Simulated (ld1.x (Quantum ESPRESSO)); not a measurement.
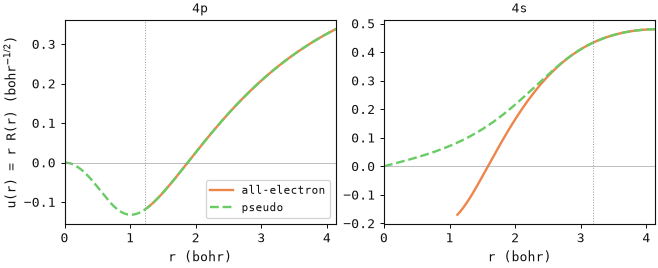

**Figure 1.** Pseudo-waves (dashed) against the all-electron radial functions (solid). Dotted lines mark the matching radii. The innermost oscillations of some all-electron curves aren't drawn. Pseudo-waves: 4p has a node at about 1.9 bohr; 4s has no node. The node in 4p is a flaw: the lowest valence state of a channel should be nodeless, and the radius lies inside the outermost all-electron node (4p 1.22 bohr against 1.88).

## Run report: K, pseudopotential generation

System: potassium (K, Z = 19), core [Ar], reference valence 4s1 4p0, valence charge 1.
Method: TM potential, PBE, scalar-relativistic, made with ld1.x (Quantum ESPRESSO) 7.5.

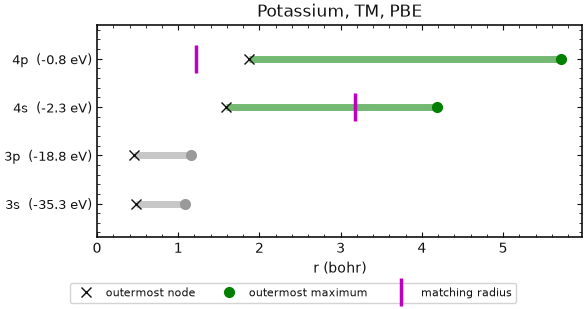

**Figure 2.** Outer shells of the all-electron reference atom: each bar runs from the outermost node (or the nucleus) to the outermost maximum of u(r); the tick is the radius chosen for the pseudo-wave. Shells without a tick have no pseudo-wave of their own. Levels, nodes and maxima are from ld1.x, scalar-relativistic.

- Radii against the shells: 4s: 3.18 bohr, between node and maximum; 4p: 1.22 bohr, inside the outermost node.

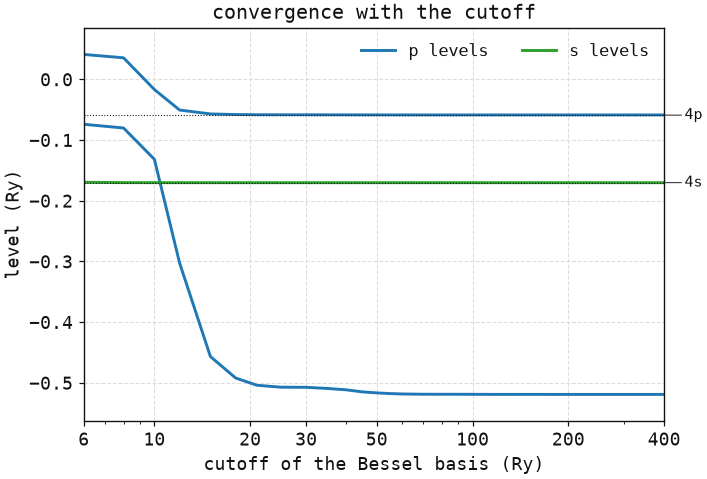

**Figure 3.** The pseudo-atom Hamiltonian at the reference potential is diagonalised in spherical Bessel functions (20 bohr box) up to the cutoff. Curves: the lowest levels of each channel that holds a bound state. Dotted lines: the all-electron valence levels.

- Ghost states: ghost state below the valence levels: p at -7.1 eV. A ghost is a state of the pseudo-atom that lies below a valence level of its channel, or is bound in a channel without one, and matches no all-electron valence level; bound levels above the valence ones can be real empty states. In Ry: p -0.52.
- All-electron valence levels: 4p: -0.06 Ry; 4s: -0.17 Ry.
- Onset of the ghost: the lowest p curve lies clearly below the lowest valence level of its channel from about 12 Ry on and ends at -0.52 Ry.

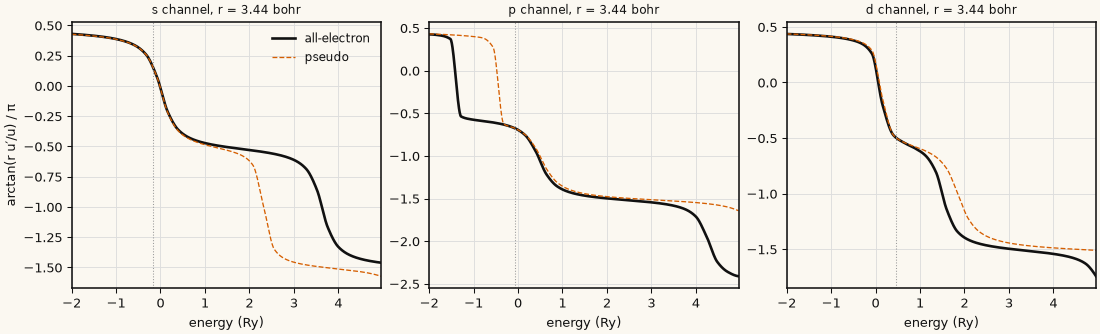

**Figure 4.** Unwrapped phase arctan(r u′/u) in units of π against energy, all-electron (solid) and pseudo (dashed); the pseudo phase is matched to the all-electron one at the reference energy. Here u = r R(r). A near-vertical step is a level narrower than the spacing of the points behind the curves. The dotted line marks the reference energy of the channel.

- Range over which the phases agree within 0.05 rad: s: up to about 1.1 Ry; p: between about -0.4 and 0.3 Ry; d: between about 0.3 and 0.9 Ry.
- Ghost states: Going away from the reference energies, the phases part by more than π/2 in: s at about 2.4 Ry (above its reference energy, pseudo phase lower); p at about 4.3 Ry (above its reference energy, pseudo phase higher); p at about -0.5 Ry (below its reference energy, pseudo phase higher, at the flagged ghost). Such a step is either a state that only one of the two atoms has or an ordinary level shifted in energy. The separate test gives: ghost state below the valence levels: p at -7.1 eV.

These pictures come from the run below.

## Input
```
 &input
   title='K', zed=19., rel=1, dft='PBE', iswitch=3,
   config='[Ar] 3d-2 4s1 4p0',
   nld=3, rlderiv=3.45, eminld=-2.0, emaxld=5.0, deld=0.02
 /
 &inputp
   pseudotype=2, tm=.true., lloc=0,
   nlcc=.true., new_core_ps=.true., rcore=1.40,
   file_pseudopw='K.UPF', file_wfcaegen='ae.wfc', file_wfcncgen='nc.wfc', file_beta='beta', file_chi='chi'
 /
3
4P  2  1   0.00   0.00  1.22  1.22  0.0
3D  3  2  -2.00   0.45  3.04  3.04  0.0
4S  1  0   1.00   0.00  3.18  3.18  0.0
 &test
   configts(1)='4s1 4p0'
 /
```

## Input of the test run
```
 &input
   title='K', zed=19., rel=1, dft='PBE', iswitch=2,
   config='[Ar] 3d-2 4s1 4p0'
 /
 &test
   file_pseudo='K.UPF', nconf=3,
   configts(1)='4s1 4p0',
   configts(2)='4s0.5 4p0',
   configts(3)='4s0 4p1'
 /
```

Launched with:
```bash
ld1.x < K.in > K.out
```

## Log
```
     Program LD1 v.7.5
     --------------------------- All-electron run ----------------------------

     K
     scalar relativistic calculation

     atomic number is 19.00
     dft =PBE   lsd =0 sic =0 latt =0  beta=0.20 tr2=1.0E-14
     Exchange-correlation= PBE
                           (   1   4   3   4   0   0   0)
     mesh =1165 r(mesh) = 100.03909 a.u. xmin = -7.00 dx = 0.01250
     1 Ry =  13.60569312 eV, c = 137.03599908

     n l     nl                  e(Ry)          e(Ha)          e(eV)
     1 0     1S 1( 2.00)      -258.8808      -129.4404     -3522.2524
     2 0     2S 1( 2.00)       -25.9748       -12.9874      -353.4056
     2 1     2P 1( 6.00)       -20.5884       -10.2942      -280.1191
     3 0     3S 1( 2.00)        -2.5976        -1.2988       -35.3428
     3 1     3P 1( 6.00)        -1.3828        -0.6914       -18.8133
     4 0     4S 1( 1.00)        -0.1704        -0.0852        -2.3190
     4 1     4P 1( 0.00)        -0.0591        -0.0296        -0.8045

     final scf error:  3.6E-15 reached in  24 iterations

     Etot =   -1204.175386 Ry,    -602.087693 Ha,  -16383.640762 eV

     Ekin =    1211.394883 Ry,     605.697441 Ha,   16481.867023 eV
     Encl =   -2865.721864 Ry,   -1432.860932 Ha,  -38990.132251 eV
     Eh   =     516.863059 Ry,     258.431529 Ha,    7032.280162 eV
     Exc  =     -66.711463 Ry,     -33.355732 Ha,    -907.655696 eV

     normalization and overlap integrals

     s(1S/1S) =  1.000000  <r> =   0.0811  <r2> =    0.0088  r(max) =   0.0533
     s(2S/2S) =  1.000000  <r> =   0.3876  <r2> =    0.1781  r(max) =   0.3184
     s(2P/2P) =  1.000000  <r> =   0.3506  <r2> =    0.1524  r(max) =   0.2640
     s(3S/3S) =  1.000000  <r> =   1.2687  <r2> =    1.8646  r(max) =   1.0839
     s(3P/3P) =  1.000000  <r> =   1.4349  <r2> =    2.4503  r(max) =   1.1538
     s(4S/4S) =  1.000000  <r> =   5.0068  <r2> =   29.0044  r(max) =   4.1810
     s(4P/4P) =  1.000000  <r> =   7.1301  <r2> =   59.2675  r(max) =   5.7148

     ------------------------ End of All-electron run ------------------------

     --------------------- Generating NC pseudopotential ---------------------

      Generating local pot.: lloc=0, matching radius rcloc =   3.1800

      Computing core charge for nlcc:

       r > 1.41 : true rho core
      Core charge pseudized with two Bessel functions
      Integrated core pseudo-charge :   9.93

      Wfc   4P  rcut= 1.228  Using Troullier-Martins method

      Wfc   3D  rcut= 3.021  Using Troullier-Martins method

     ------------------- End of pseudopotential generation -------------------

     --------------------------- All-electron run ----------------------------

     K
     scalar relativistic calculation

     atomic number is 19.00
     dft =PBE   lsd =0 sic =0 latt =0  beta=0.20 tr2=1.0E-14
     Exchange-correlation= PBE
                           (   1   4   3   4   0   0   0)
     mesh =1165 r(mesh) = 100.03909 a.u. xmin = -7.00 dx = 0.01250
     1 Ry =  13.60569312 eV, c = 137.03599908

     n l     nl                  e(Ry)          e(Ha)          e(eV)
     1 0     1S 1( 2.00)      -258.8808      -129.4404     -3522.2524
     2 0     2S 1( 2.00)       -25.9748       -12.9874      -353.4056
     2 1     2P 1( 6.00)       -20.5884       -10.2942      -280.1191
     3 0     3S 1( 2.00)        -2.5976        -1.2988       -35.3428
     3 1     3P 1( 6.00)        -1.3828        -0.6914       -18.8133
     4 0     4S 1( 1.00)        -0.1704        -0.0852        -2.3190
     4 1     4P 1( 0.00)        -0.0591        -0.0296        -0.8045

     final scf error:  3.6E-15 reached in  24 iterations

     Etot =   -1204.175386 Ry,    -602.087693 Ha,  -16383.640762 eV

     Ekin =    1211.394883 Ry,     605.697441 Ha,   16481.867023 eV
     Encl =   -2865.721864 Ry,   -1432.860932 Ha,  -38990.132251 eV
     Eh   =     516.863059 Ry,     258.431529 Ha,    7032.280162 eV
     Exc  =     -66.711463 Ry,     -33.355732 Ha,    -907.655696 eV

     normalization and overlap integrals

     s(1S/1S) =  1.000000  <r> =   0.0811  <r2> =    0.0088  r(max) =   0.0533
     s(2S/2S) =  1.000000  <r> =   0.3876  <r2> =    0.1781  r(max) =   0.3184
     s(2P/2P) =  1.000000  <r> =   0.3506  <r2> =    0.1524  r(max) =   0.2640
     s(3S/3S) =  1.000000  <r> =   1.2687  <r2> =    1.8646  r(max) =   1.0839
     s(3P/3P) =  1.000000  <r> =   1.4349  <r2> =    2.4503  r(max) =   1.1538
     s(4S/4S) =  1.000000  <r> =   5.0068  <r2> =   29.0044  r(max) =   4.1810
     s(4P/4P) =  1.000000  <r> =   7.1301  <r2> =   59.2675  r(max) =   5.7148

     ------------------------ End of All-electron run ------------------------

     Computing logarithmic derivative in   3.44468

       Warning: n=2, l=1 expected 0 nodes, found 1
       Setting wfc to zero for this iteration
       (This warning will only be printed once per wavefunction)

     Computing logarithmic derivative in   3.44468
     Computing the partial wave expansion
       no projector for channel:   0
     R is outside the sphere for l=    1 j= 0.00
     R is outside the sphere for l=    2 j= 0.00

     ---------------------- Testing the pseudopotential ----------------------

     K
     scalar relativistic calculation

     atomic number is 19.00   valence charge is  1.00
     dft =PBE   lsd =0 sic =0 latt =0  beta=0.20 tr2=1.0E-14
     mesh =1165 r(mesh) = 100.03909 xmin = -7.00 dx = 0.01250

     n l     nl             e AE (Ry)        e PS (Ry)    De AE-PS (Ry)
     1 0     4S   1( 1.00)       -0.17044       -0.17044       -0.00000
     2 1     4P   1( 0.00)       -0.05913       -0.05913        0.00000

     eps = 3.5E-15  iter =  9

     Etot =   -1204.175386 Ry,    -602.087693 Ha,  -16383.640762 eV
     Etotps =   -12.288247 Ry,      -6.144124 Ha,    -167.190124 eV

     Ekin =       0.098356 Ry,       0.049178 Ha,       1.338202 eV
     Encl =      -0.366528 Ry,      -0.183264 Ha,      -4.986873 eV
     Ehrt =       0.180322 Ry,       0.090161 Ha,       2.453399 eV
     Ecxc =     -12.200397 Ry,      -6.100198 Ha,    -165.994852 eV
     (Ecc =     -11.970330 Ry,      -5.985165 Ha,    -162.864641 eV)

     ---------------------- End of pseudopotential test ----------------------
```

## Output of the test run (extracts)
```
     ---------------------- Testing the pseudopotential ----------------------

     K
     scalar relativistic calculation

     atomic number is 19.00   valence charge is  1.00
     dft =PBE   lsd =0 sic =0 latt =0  beta=0.20 tr2=1.0E-14
     mesh =1165 r(mesh) = 100.03909 xmin = -7.00 dx = 0.01250

     n l     nl             e AE (Ry)        e PS (Ry)    De AE-PS (Ry)
     1 0     4S   1( 1.00)       -0.17044       -0.17044       -0.00000
     2 1     4P   1( 0.00)       -0.05913       -0.05913        0.00000

     eps = 3.5E-15  iter =  9

     Etot =   -1204.175386 Ry,    -602.087693 Ha,  -16383.640768 eV
     Etotps =   -12.288247 Ry,      -6.144124 Ha,    -167.190124 eV

     Ekin =       0.098356 Ry,       0.049178 Ha,       1.338202 eV
     Encl =      -0.366528 Ry,      -0.183264 Ha,      -4.986873 eV
     Ehrt =       0.180322 Ry,       0.090161 Ha,       2.453399 eV
     Ecxc =     -12.200397 Ry,      -6.100198 Ha,    -165.994852 eV
     (Ecc =     -11.970330 Ry,      -5.985165 Ha,    -162.864641 eV)

     ---------------------- End of pseudopotential test ----------------------

     ---------------------- Testing the pseudopotential ----------------------

     K
     scalar relativistic calculation

     atomic number is 19.00   valence charge is  1.00
     dft =PBE   lsd =0 sic =0 latt =0  beta=0.20 tr2=1.0E-14
     mesh =1165 r(mesh) = 100.03909 xmin = -7.00 dx = 0.01250

     n l     nl             e AE (Ry)        e PS (Ry)    De AE-PS (Ry)
     1 0     4S   1( 0.50)       -0.31483       -0.31523        0.00039
     2 1     4P   1( 0.00)       -0.17550       -0.17550        0.00000

     eps = 6.8E-15  iter =  6

     Etot =   -1204.054743 Ry,    -602.027371 Ha,  -16381.999332 eV
     Etotps =   -12.167543 Ry,      -6.083771 Ha,    -165.547854 eV
     dEtot_ae =       0.120643 Ry
     dEtot_ps =       0.120705 Ry,   Delta E=      -0.000061 Ry

     Ekin =       0.060847 Ry,       0.030423 Ha,       0.827860 eV
     Encl =      -0.185691 Ry,      -0.092846 Ha,      -2.526457 eV
     Ehrt =       0.049606 Ry,       0.024803 Ha,       0.674930 eV
     Ecxc =     -12.092305 Ry,      -6.046152 Ha,    -164.524186 eV
     (Ecc =     -11.970330 Ry,      -5.985165 Ha,    -162.864641 eV)

     ---------------------- End of pseudopotential test ----------------------

     ---------------------- Testing the pseudopotential ----------------------

     K
     scalar relativistic calculation

     atomic number is 19.00   valence charge is  1.00
     dft =PBE   lsd =0 sic =0 latt =0  beta=0.20 tr2=1.0E-14
     mesh =1165 r(mesh) = 100.03909 xmin = -7.00 dx = 0.01250

     n l     nl             e AE (Ry)        e PS (Ry)    De AE-PS (Ry)
     1 0     4S   1( 0.00)       -0.21941       -0.14834       -0.07107  !
     2 1     4P   1( 1.00)       -0.10196       -0.10196        0.00000

     eps = 4.2E-31  iter =  3

     Etot =   -1204.061261 Ry,    -602.030630 Ha,  -16382.088016 eV
     Etotps =   -12.072295 Ry,      -6.036147 Ha,    -164.251937 eV
     dEtot_ae =       0.114125 Ry
     dEtot_ps =       0.215953 Ry,   Delta E=      -0.101828 Ry

     Ekin =      -0.101964 Ry,      -0.050982 Ha,      -1.387296 eV
     Encl =       0.000000 Ry,       0.000000 Ha,       0.000000 eV
     Ehrt =       0.000000 Ry,       0.000000 Ha,       0.000000 eV
     Ecxc =     -11.970330 Ry,      -5.985165 Ha,    -162.864641 eV
     (Ecc =     -11.970330 Ry,      -5.985165 Ha,    -162.864641 eV)

     ---------------------- End of pseudopotential test ----------------------
```

## Results in brief

- outcome: generated, with a ghost state; ld1.x warns of wrong node counts
- cutoffs needed: 6 Ry or less and 6 Ry or less (the cutoffs, on a coarse ladder, from which the occupation-weighted sum of valence levels, in a spherical-Bessel basis at the reference potential, stays within 10 and 1 mRy of its value at 400 Ry); ghost states and empty shells don't enter this sum
- ghost test: ghost state below the valence levels: p at -7.1 eV (spherical-Bessel basis up to 400 Ry, 20 bohr box)
- configuration tests: 1 of 2 tests not solved
- largest excitation error among the tests solved: -0.8 meV (all-electron minus pseudo) for 4s0.5 4p0
- range over which the phases arctan(r u′/u) at the test radius agree within 0.05 rad (a looser test near the poles than one of phase shifts): s: up to about 1.1 Ry; p: between about -0.4 and 0.3 Ry; d: between about 0.3 and 0.9 Ry
- hardware: 1 CPU thread, shared host
- wall time: 2 s

## Remarks

The potential has a bound ghost state, so it can't be used as it stands. ld1.x warns that it found 1 node in place of 0 for 4p. It picks states by counting nodes, so it can end on another state than the one meant. The reference test prints no difference at all for 4p, which can mean that ld1.x kept the all-electron value without solving for the state; the Bessel test puts 4p at −0.0588 Ry against −0.0591 Ry.
